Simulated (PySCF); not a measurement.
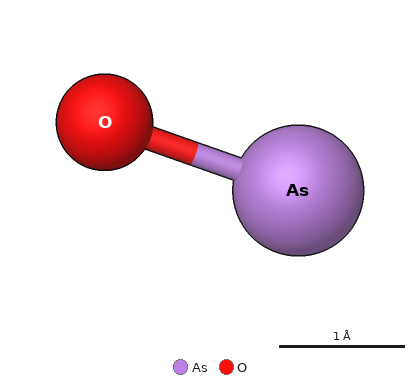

A diatomic species, drawn at its PBE/3-21G (UKS) bond length. Charge 0, doublet. Singly occupied orbitals: π↑. Program: PySCF 2.14.0; non-relativistic.

Give the equilibrium distance, the harmonic wavenumber and the dissociation energy to ground-configuration atoms with PBE/3-21G (UKS); r2SCANh/3-21G (UKS).

The species is AsO.

| level | r_e (Å) | ω_e (cm⁻¹) | D_e (eV) |
| --- | --- | --- | --- |
| PBE/3-21G (UKS) | 1.677 | 949 | 5.22 |
| r2SCANh/3-21G (UKS) | 1.656 | 1009 | 4.27 |
